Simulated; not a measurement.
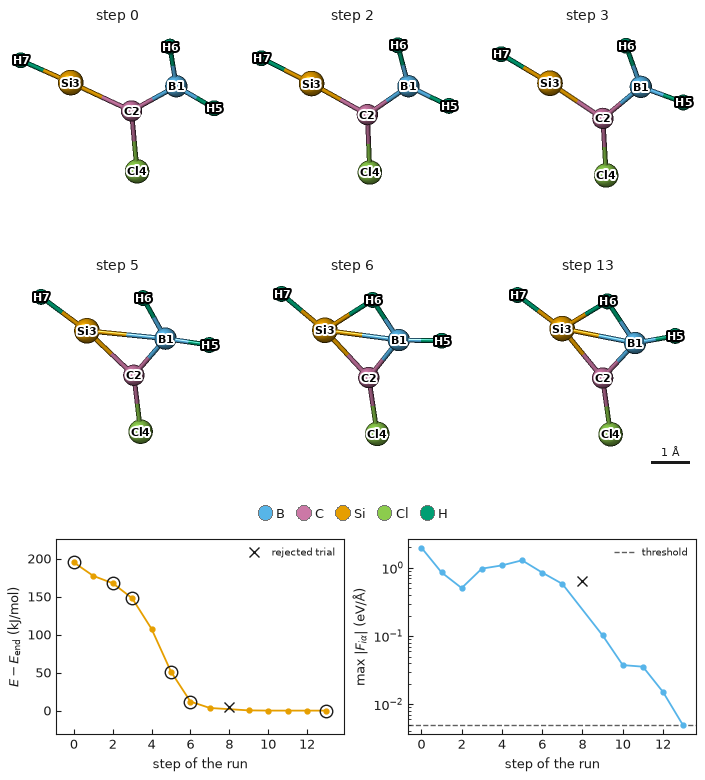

Frames of a relaxation of CH$_{3}$BClSi (charge +1), marked on the history of the run. Style: ball-and-stick. Shown at a tilt.

Level of theory: RKS PBE0-D4/def2-TZVP.

Input file:
```yaml
crystal:
  periodic: [false, false, false]
  atoms:
    - {symbol: B, position_ang: [-0.767850, 1.070810, -0.153730]}
    - {symbol: C, position_ang: [-0.079480, -0.306960, -0.343170]}
    - {symbol: Si, position_ang: [1.166350, -0.971250, 0.745750]}
    - {symbol: Cl, position_ang: [-0.486240, -1.373080, -1.702230]}
    - {symbol: H, position_ang: [-1.567560, 1.402300, -0.927550]}
    - {symbol: H, position_ang: [-0.451300, 1.715460, 0.760680]}
    - {symbol: H, position_ang: [2.186090, -1.537280, 1.620260]}
basis:
  gaussian: {orbitals: def2-TZVP}
total_charge: 1
hamiltonian: {xc: pbe0, dispersion: d4}
relax: {f_tol: 0.005, max_steps: 200}
```

Launched with:
```bash
dft run in.yaml --threads 2 --pin off --events-out ev --progress --plain --max-ram 4352MiB
```

Question: Describe the path.

Answer: The largest move after the best rigid fit is that of H6, 0.95 Å. Largest moves by element: H 0.95 Å, Si 0.63 Å, C 0.50 Å, B 0.40 Å, Cl 0.38 Å. Among the contacts that change: Si3–H6 3.136 → 1.607 Å, B1–Si3 2.953 → 2.028 Å, B1–H6 1.163 → 1.356 Å, C2–Cl4 1.775 → 1.649 Å. New bonds form, among them: Si3–H6 (3.14 → 1.61 Å). Among the angles between lasting bonds that change: B1–C2–Si3 124.5° → 78.4°, Si3–C2–Cl4 113.8° → 146.6°, C2–B1–H5 118.5° → 146.5°. The energy falls by 195.0 kJ/mol in 12 accepted moves (13 points after the start). The largest force component goes from 2 to 0.0049 eV/Å. The line search rejected the trial step at point 8 of the run. From step 0 to 2: H6 moves most (0.20 Å), energy −27.3 kJ/mol. From step 2 to 3: H7 moves most (0.20 Å), energy −19.7 kJ/mol. From step 3 to 5: H7 moves most (0.39 Å), energy −96.7 kJ/mol. From step 5 to 6: H7 moves most (0.19 Å), energy −39.3 kJ/mol. From step 6 to 13: H5 moves most (0.14 Å), energy −11.9 kJ/mol.

```csv
step,"E − E(0), kJ/mol","largest force component, eV/Å",note
0,0.00,1.9841,
1,-17.67,0.8604,
2,-27.33,0.5071,
3,-47.07,0.9762,
4,-87.44,1.0891,
5,-143.80,1.2934,
6,-183.07,0.8545,
7,-191.50,0.5834,
8,-189.99,0.6435,rejected
9,-194.66,0.1025,
10,-194.94,0.0376,
11,-194.97,0.0356,
12,-194.98,0.0152,
13,-194.98,0.0049,
```

The PBE0-D4/def2-TZVP relaxation behind this (7 atoms in its input) took 40 s of wall time on 2 threads of Arm Neoverse V2. The host was shared, so the time is rough. The program was a development build.
